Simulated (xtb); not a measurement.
**GFN2-xTB run of C3H4BO (SMILES C#C[B]OC)**

We compute a structure relaxation of C3H4BO. 

The results are computed with xtb 6.7.1.

1 further run of the same task is left out (set aside as unsound or not needed).

## Step 1: The molecule

The species is C3H4BO (9 atoms), meant as a doublet with charge 0. As SMILES, `C#C[B]OC`. All atoms were displaced at random from a relaxed shape. The run starts from this shape.

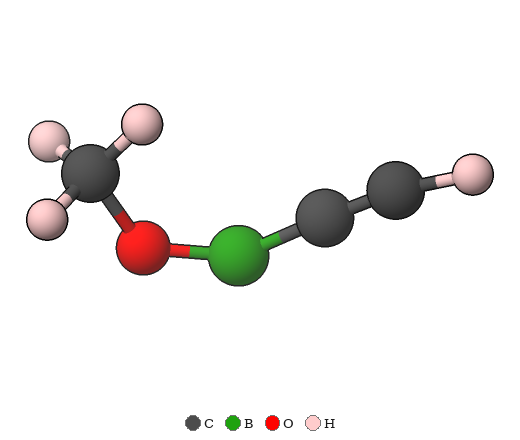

Viewed from a chosen angle; carbon dark grey, boron green, oxygen red, hydrogen pink.

## Step 2: A geometry optimisation at GFN2-xTB

File .CHRG:

```
0
```

File .UHF:

```
1
```

File input.inp:

```
$opt
   hessian=lindh
$end
```

File geom.xyz:

```xyz
9
C3H4BO
C      1.88616     1.33151     1.26092
C      1.45766     0.60539     0.51716
B      1.01820    -0.27440    -0.54606
O     -0.08246    -0.90337    -1.02660
C     -1.46041    -0.64862    -0.65451
H      2.45895     1.94827     2.09147
H     -1.98061    -0.38140    -1.45218
H     -1.72601    -1.69781    -0.35229
H     -1.45278     0.14092     0.11843
```

Run with:

```sh
$ xtb geom.xyz --gfn 2 --input input.inp -o normal > out.txt
```

Log:

```text
* xtb version 6.7.1
   ID    Z sym.   atoms
    1    6 C      1, 2, 5
    2    5 B      3
    3    8 O      4
    4    1 H      6-9

           -------------------------------------------------
          |                Calculation Setup                |
           -------------------------------------------------

          program call               : xtb geom.xyz --gfn 2 --input input.inp -o normal
          coordinate file            : geom.xyz
          omp threads                :                     1

           -------------------------------------------------
          |                 G F N 2 - x T B                 |
           -------------------------------------------------

      * Hamiltonian:
        H0-scaling (s, p, d)           1.850000    2.230000    2.230000
        zeta-weighting                 0.500000
      * Dispersion:
        s8                             2.700000
        a1                             0.520000
        a2                             5.000000
        s9                             5.000000
      * Repulsion:
        kExp                           1.500000    1.000000
        rExp                           1.000000
      * Coulomb:
        alpha                          2.000000
        third order                    shell-resolved
        anisotropic                    true
        a3                             3.000000
        a5                             4.000000
        cn-shift                       1.200000
        cn-exp                         4.000000
        max-rad                        5.000000

          ...................................................
          :                      SETUP                      :
          :.................................................:
          :  # basis functions                  24          :
          :  # atomic orbitals                  24          :
          :  # shells                           14          :
          :  # electrons                        25          :
          :  max. iterations                   250          :
          :  Hamiltonian                  GFN2-xTB          :
          :  restarted?                      false          :
          :  GBSA solvation                  false          :
          :  PC potential                    false          :
          :  electronic temp.          300.0000000     K    :
          :  accuracy                    1.0000000          :
          :  -> integral cutoff          0.2500000E+02      :
          :  -> integral neglect         0.1000000E-07      :
          :  -> SCF convergence          0.1000000E-05 Eh   :
          :  -> wf. convergence          0.1000000E-03 e    :
          :  Broyden damping             0.4000000          :
          :  net charge                          0          :
          :  unpaired electrons                  1          :
          ...................................................

 iter      E             dE          RMSdq      gap      omega  full diag
   1    -13.8223421 -0.138223E+02  0.842E+00    0.80       0.0  T
   2    -13.8787980 -0.564560E-01  0.531E+00    1.24       1.0  T
   3    -13.8454697  0.333283E-01  0.181E+00    1.03       1.0  T
[... 8 lines of this table left out ...]
  12    -13.8903706  0.608393E-09  0.326E-04    1.34     102.2  T

   *** convergence criteria satisfied after 12 iterations ***

         #    Occupation            Energy/Eh            Energy/eV
      -------------------------------------------------------------
         1        2.0000           -0.6867575             -18.6876
       ...           ...                  ...                  ...
         7        2.0000           -0.5102590             -13.8849
         8        2.0000           -0.4634353             -12.6107
         9        2.0000           -0.4479874             -12.1904
[... 8 lines of this table left out ...]
        18                          0.0324594               0.8833
       ...                                ...                  ...
        24                          1.8803838              51.1678
      -------------------------------------------------------------
                  HL-Gap            0.0493779 Eh            1.3436 eV
             Fermi-level           -0.2943278 Eh           -8.0091 eV

 SCC (total)                   0 d,  0 h,  0 min,  0.010 sec
 SCC setup                      ...        0 min,  0.000 sec (  1.219%)
 Dispersion                     ...        0 min,  0.000 sec (  0.865%)
 classical contributions        ...        0 min,  0.000 sec (  0.220%)
 integral evaluation            ...        0 min,  0.001 sec ( 14.937%)
 iterations                     ...        0 min,  0.006 sec ( 56.820%)
 molecular gradient             ...        0 min,  0.002 sec ( 23.256%)
 printout                       ...        0 min,  0.000 sec (  2.430%)

[... 3 lines left out ...]
         :: total energy             -13.592645432150 Eh    ::
[... 39 lines left out ...]
          :   energy convergence         0.5000000E-05 Eh   :
          :   grad. convergence          0.1000000E-02 Eh/α :
[... 26 lines left out ...]
 * total energy  :   -13.5926454 Eh     change       -0.1575357E-08 Eh
[... 16 lines left out ...]
 * total energy  :   -13.6331466 Eh     change       -0.4050117E-01 Eh
[... 16 lines left out ...]
 * total energy  :   -13.6361236 Eh     change       -0.2976980E-02 Eh
[... 16 lines left out ...]
 * total energy  :   -13.6364569 Eh     change       -0.3333464E-03 Eh
[... 16 lines left out ...]
 * total energy  :   -13.6365464 Eh     change       -0.8948311E-04 Eh
[... 18 lines left out ...]
 * total energy  :   -13.6366480 Eh     change       -0.1015503E-03 Eh
[... 18 lines left out ...]
 * total energy  :   -13.6367294 Eh     change       -0.8141756E-04 Eh
[... 18 lines left out ...]
 * total energy  :   -13.6367881 Eh     change       -0.5875491E-04 Eh
[... 18 lines left out ...]
 * total energy  :   -13.6368218 Eh     change       -0.3367643E-04 Eh
[... 17 lines left out ...]
 * total energy  :   -13.6368587 Eh     change       -0.3686177E-04 Eh
[... 18 lines left out ...]
 * total energy  :   -13.6368815 Eh     change       -0.2283825E-04 Eh
[... 18 lines left out ...]
 * total energy  :   -13.6369005 Eh     change       -0.1900523E-04 Eh
[... 18 lines left out ...]
 * total energy  :   -13.6369173 Eh     change       -0.1680140E-04 Eh
[... 18 lines left out ...]
 * total energy  :   -13.6369322 Eh     change       -0.1492470E-04 Eh
[... 18 lines left out ...]
 * total energy  :   -13.6369446 Eh     change       -0.1238336E-04 Eh
[... 18 lines left out ...]
 * total energy  :   -13.6369567 Eh     change       -0.1204736E-04 Eh
[... 16 lines left out ...]
 * total energy  :   -13.6369623 Eh     change       -0.5626655E-05 Eh
[... 17 lines left out ...]
 * total energy  :   -13.6369687 Eh     change       -0.6351295E-05 Eh
[... 16 lines left out ...]
 * total energy  :   -13.6369705 Eh     change       -0.1858412E-05 Eh
[... 4 lines left out ...]
   *** GEOMETRY OPTIMIZATION CONVERGED AFTER 19 ITERATIONS ***
[... 2 lines left out ...]
 total energy gain   :        -0.0443251 Eh      -27.8144 kcal/mol
[... 15 lines left out ...]
 final structure:
[... 31 lines left out ...]
          |                Final Singlepoint                |
[... 18 lines left out ...]
          :  -> SCF convergence          0.1000000E-05 Eh   :
          :  -> wf. convergence          0.1000000E-03 e    :
[... 10 lines left out ...]
   *** convergence criteria satisfied after 3 iterations ***
[... 16 lines left out ...]
 SCC (total)                   0 d,  0 h,  0 min,  0.006 sec
 SCC setup                      ...        0 min,  0.000 sec (  1.865%)
 Dispersion                     ...        0 min,  0.000 sec (  0.901%)
 classical contributions        ...        0 min,  0.000 sec (  0.272%)
 integral evaluation            ...        0 min,  0.001 sec ( 19.079%)
 iterations                     ...        0 min,  0.002 sec ( 30.008%)
 molecular gradient             ...        0 min,  0.003 sec ( 44.197%)
 printout                       ...        0 min,  0.000 sec (  3.332%)

         :::::::::::::::::::::::::::::::::::::::::::::::::::::
         ::                     SUMMARY                     ::
         :::::::::::::::::::::::::::::::::::::::::::::::::::::
         :: total energy             -13.636970512188 Eh    ::
         :: gradient norm              0.000541466011 Eh/a0 ::
         :: HOMO-LUMO gap              1.288151702385 eV    ::
         ::.................................................::
         :: SCC energy               -13.862189801177 Eh    ::
         :: -> isotropic ES            0.033955527158 Eh    ::
         :: -> anisotropic ES          0.003313784658 Eh    ::
         :: -> anisotropic XC          0.008511237391 Eh    ::
         :: -> dispersion             -0.004012660498 Eh    ::
         :: repulsion energy           0.225219288989 Eh    ::
         :: add. restraining           0.000000000000 Eh    ::
         :: total charge              -0.000000000000 e     ::
         :::::::::::::::::::::::::::::::::::::::::::::::::::::

           -------------------------------------------------
          |                Property Printout                |
           -------------------------------------------------

    * Orbital Energies and Occupations

         #    Occupation            Energy/Eh            Energy/eV
      -------------------------------------------------------------
         1        2.0000           -0.6938062             -18.8794
         2        2.0000           -0.6326727             -17.2159
         3        2.0000           -0.5858417             -15.9416
[... 20 lines of this table left out ...]
        24                          1.3305035              36.2048
      -------------------------------------------------------------
                  HL-Gap            0.0473387 Eh            1.2882 eV
             Fermi-level           -0.2896768 Eh           -7.8825 eV

     #   Z          covCN         q      C6AA      α(0)
     1   6 C        1.909    -0.101    33.886     9.401
     2   6 C        1.887    -0.124    34.595     9.500
     3   5 B        1.707     0.270    36.371    12.709
[... 5 lines of this table left out ...]
     9   1 H        0.924     0.043     2.411     2.428

 Mol. C6AA /au·bohr⁶  :       1051.990829
 Mol. C8AA /au·bohr⁸  :      27120.420977
 Mol. α(0) /au        :         53.441480

Wiberg/Mayer (AO) data.
largest (>0.10) Wiberg bond orders for each atom

 ---------------------------------------------------------------------------
     #   Z sym  total        # sym  WBO       # sym  WBO       # sym  WBO
 ---------------------------------------------------------------------------
     1   6 C    3.910 --     2 C    2.666     6 H    0.972     3 B    0.209
     2   6 C    3.948 --     1 C    2.666     3 B    1.245
     3   5 B    2.917 --     4 O    1.377     2 C    1.245     1 C    0.209
     4   8 O    2.395 --     3 B    1.377     5 C    0.938
     5   6 C    3.947 --     9 H    0.982     7 H    0.978     8 H    0.978
                             4 O    0.938
     6   1 H    0.996 --     1 C    0.972
     7   1 H    0.997 --     5 C    0.978
     8   1 H    0.997 --     5 C    0.978
     9   1 H    0.998 --     5 C    0.982
 ---------------------------------------------------------------------------

Topologies differ in total number of bonds
Writing topology from bond orders to xtbtopo.mol

molecular dipole:
                 x           y           z       tot (Debye)
 q only:       -0.463      -0.109      -0.069
   full:       -0.693      -0.050       0.030       1.767
molecular quadrupole (traceless):
                xx          xy          yy          xz          yz          zz
 q only:        1.904       0.116      -0.842      -0.127      -0.645      -1.062
  q+dip:       -0.615       2.502       0.320       2.844       1.964       0.294
   full:        0.177       1.237       0.143       1.494      -0.290      -0.320

           -------------------------------------------------
          |                Geometry Summary                 |
           -------------------------------------------------

      molecular mass/u    :       66.8744037
   center of mass at/Å    :        0.4680420      -0.0320426      -0.1167048
  moments of inertia/u·Å² :        0.2394891E+02   0.1922802E+03   0.2130316E+03
rotational constants/cm⁻¹ :        0.7038997E+00   0.8767224E-01   0.7913208E-01

 * 7 selected distances

     #   Z          #   Z                                           value/Å
     1   6 C        2   6 C                                       1.2197947
     2   6 C        3   5 B                                       1.4659116 (max)
     3   5 B        4   8 O                                       1.3036803
     4   8 O        5   6 C                                       1.4254820
     5   6 C        7   1 H                                       1.0912317 (min)
     5   6 C        8   1 H                                       1.0913902
     5   6 C        9   1 H                                       1.0921505

 * 5 distinct bonds (by element types)

   Z      Z             #   av. dist./Å        max./Å        min./Å
   1 H    6 C           3     1.0915908     1.0921505     1.0912317
   5 B    6 C           1     1.4659116     1.4659116     1.4659116
   6 C    6 C           1     1.2197947     1.2197947     1.2197947
   5 B    8 O           1     1.3036803     1.3036803     1.3036803
   6 C    8 O           1     1.4254820     1.4254820     1.4254820

optimized geometry written to: xtbopt.xyz

           -------------------------------------------------
          | TOTAL ENERGY              -13.636970512188 Eh   |
          | GRADIENT NORM               0.000541466011 Eh/α |
          | HOMO-LUMO GAP               1.288151702385 eV   |
           -------------------------------------------------

------------------------------------------------------------------------
------------------------------------------------------------------------
 total:
 * wall-time:     0 d,  0 h,  0 min,  0.167 sec
 *  cpu-time:     0 d,  0 h,  0 min,  0.162 sec
 * ratio c/w:     0.974 speedup
 SCF:
 * wall-time:     0 d,  0 h,  0 min,  0.010 sec
 *  cpu-time:     0 d,  0 h,  0 min,  0.009 sec
 * ratio c/w:     0.942 speedup
 ANC optimizer:
 * wall-time:     0 d,  0 h,  0 min,  0.134 sec
 *  cpu-time:     0 d,  0 h,  0 min,  0.132 sec
 * ratio c/w:     0.984 speedup
```

Standard error:

```text
normal termination of xtb
```

It also wrote xtbopt.xyz:

```text
9
 energy: -13.636970512188 gnorm: 0.000541466011 xtb: 6.7.1
C            1.99142341842286        1.34611015268681        1.31261388677372
C            1.41761943690286        0.61089244823641        0.52641882236323
B            1.01255905870589       -0.32274317565997       -0.52863905231902
O           -0.05097277432832       -0.87208149355849       -1.04507834430033
C           -1.40788451979987       -0.68701807605708       -0.64942638926259
H            2.41881667467985        1.99465150939399        2.02052807317311
H           -1.96301812549018       -0.30071737523687       -1.50580531737957
H           -1.81491914987111       -1.65816152104923       -0.36248476898674
H           -1.48492401922204        0.00955753124446        0.18821308993812
```

Wall time 0.22 s (1 thread of Intel Xeon at 2.50GHz (Skylake/Cascade Lake), shared host).

Steps, from the record of the run:

| step | energy from the first frame kept (eV) |
| --- | --- |
| 0 | 0.0000 |
| 1 | -1.1021 |
| 2 | -1.1831 |
| 3 | -1.1922 |
| 4 | -1.1946 |
| 5 | -1.1974 |
| 6 | -1.1996 |
| 7 | -1.2012 |
| 8 | -1.2021 |
| 9 | -1.2031 |
| 10 | -1.2037 |
| 11 | -1.2042 |
| 12 | -1.2047 |
| 13 | -1.2051 |
| 14 | -1.2054 |
| 15 | -1.2058 |
| 16 | -1.2059 |
| 17 | -1.2061 |
| 18 | -1.2061 |

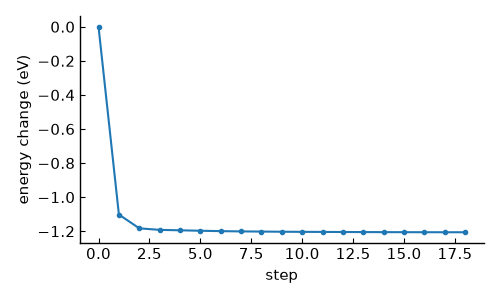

Energy along the run.

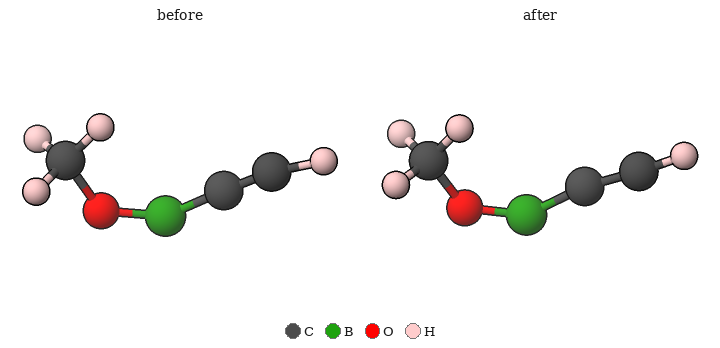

Before and after, at one scale.

After the run. Bond lengths: C1–C2 1.220 Å, C2–B3 1.466 Å, B3–O4 1.304 Å, O4–C5 1.425 Å, C1–H6 1.051 Å, C5–H7 1.091 Å, C5–H8 1.091 Å, C5–H9 1.092 Å. Angles: C1–C2–B3 167.9°, C2–B3–O4 141.2°, B3–O4–C5 127.7°, C2–C1–H6 175.9°, O4–C5–H7 108.2°, O4–C5–H8 108.2°, O4–C5–H9 111.3°, H7–C5–H8 109.4°, H7–C5–H9 109.9°, H8–C5–H9 109.9°.

## Step 3: Summary of results

Level: GFN2-xTB.

| quantity | value |
| --- | --- |
| total energy at the end | -13.63697 Eh |
| dipole moment | 1.77 D |
| HOMO energy (partly filled) | -7.29 eV |
| LUMO energy | -6.00 eV |
| dispersion energy | -10.54 kJ/mol |
| mean polarisability (D4 model) | 53.4 bohr³ |

In words: At the final geometry: Bond lengths: C1–C2 1.220 Å, C2–B3 1.466 Å, B3–O4 1.304 Å, O4–C5 1.425 Å, C1–H6 1.051 Å, C5–H7 1.091 Å, C5–H8 1.091 Å, C5–H9 1.092 Å. Angles: C1–C2–B3 167.9°, C2–B3–O4 141.2°, B3–O4–C5 127.7°, C2–C1–H6 175.9°, O4–C5–H7 108.2°, O4–C5–H8 108.2°, O4–C5–H9 111.3°, H7–C5–H8 109.4°, H7–C5–H9 109.9°, H8–C5–H9 109.9°. The optimisation took 19 steps and changed the energy by -1.206 eV. Mulliken charges run from -0.28 on O4 to +0.27 on B3.
